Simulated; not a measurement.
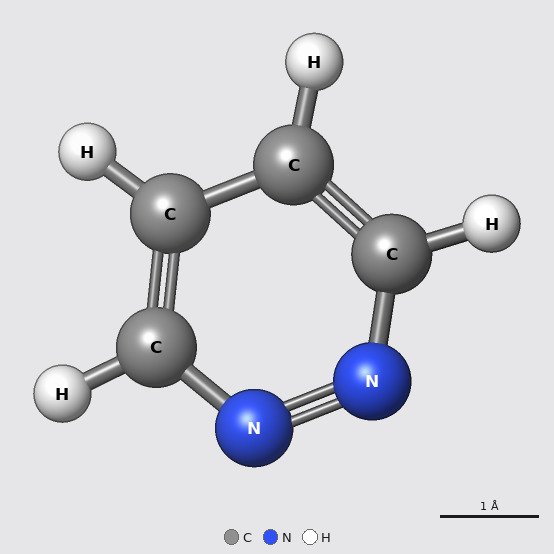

The structure as it stands in the input.

The calculation was set up as follows.

```yaml
crystal:
  periodic: [false, false, false]
  atoms:
    - {symbol: C, position_ang: [0.803829, -0.300944, -0.624348]}
    - {symbol: C, position_ang: [0.096688, -1.007362, 0.319988]}
    - {symbol: C, position_ang: [-0.915591, -0.325758, 0.983120]}
    - {symbol: N, position_ang: [-1.221125, 0.943415, 0.750665]}
    - {symbol: N, position_ang: [-0.543511, 1.620334, -0.154235]}
    - {symbol: C, position_ang: [0.435217, 1.023662, -0.820763]}
    - {symbol: H, position_ang: [1.611468, -0.744774, -1.194101]}
    - {symbol: H, position_ang: [0.309226, -2.045682, 0.544941]}
    - {symbol: H, position_ang: [-1.519771, -0.811851, 1.742154]}
    - {symbol: H, position_ang: [0.943572, 1.648960, -1.547420]}
basis:
  gaussian: {orbitals: def2-SVP}
hamiltonian: {xc: {name: revPBE}, dispersion: d3bjatm}
md: {timestep: 0.5 fs, n_steps: 20, ensemble: nvt_nose_hoover, temperature: 1500, initial_velocities: maxwell_boltzmann, seed: 661}
```

Command:

```sh
dft run in.yaml --threads 4 --pin off --events-out ev --progress --plain --max-ram 10444MiB
```

Output (its end):

```
mean field -7183.60991354 eV, -263.9927950971 hartree, gradient 1.5e-5 eV, S^2 0.000000; 1 other end points of the search recorded, 0 dependent functions left out
the calculation of the forces begins
reference -7183.60995015 eV, -263.9927964421 hartree; 21, 21 occupied and 83, 83 virtual orbitals, 1208 factors
md step    20: t =    10.00 fs  T =   629.9 K  F+E_penalty+E_count = -7184.24414818 eV  E_kin = 0.651379 eV  conserved = -7183.59486706 eV  (54 SCF iters, 3 dispersion substeps)
Total energy: -7184.24418478 eV, -264.0161041351 hartree
Atom 0 at     0.897251    -0.275264    -0.566695 Å, force    -2.428538     0.185226    -0.966768 eV/Å
Atom 1 at     0.068140    -1.085139     0.275650 Å, force     0.283537     3.908885     0.840817 eV/Å
Atom 2 at    -0.968303    -0.338571     1.015728 Å, force     1.141661    -0.234454    -1.962195 eV/Å
Atom 3 at    -1.209812     0.974747     0.827597 Å, force     0.593183    -0.209698    -1.443898 eV/Å
Atom 4 at    -0.546154     1.615975    -0.187695 Å, force    -0.367964     0.902735     1.024320 eV/Å
Atom 5 at     0.441518     1.046795    -0.882966 Å, force    -1.483385    -2.410684     3.027044 eV/Å
Atom 6 at     1.460437    -0.678012    -1.398076 Å, force     1.360758    -0.789007     0.221881 eV/Å
Atom 7 at     0.516689    -1.967260     0.654295 Å, force    -0.136840    -1.975458     0.164812 eV/Å
Atom 8 at    -1.789702    -0.804367     1.544614 Å, force    -0.015148    -0.681949     0.985273 eV/Å
Atom 9 at     0.816578     1.619285    -1.665339 Å, force     1.052737     1.304406    -1.891284 eV/Å
Dipole moment:     0.391354    -0.625477    -0.198825 e Å
```

The run converged.

Time and hardware: the run behind this (10 atoms in its input) needed 21 s of wall time on 4 threads of Arm Neoverse V2. The host was shared, so the time is rough. The program was a development build.
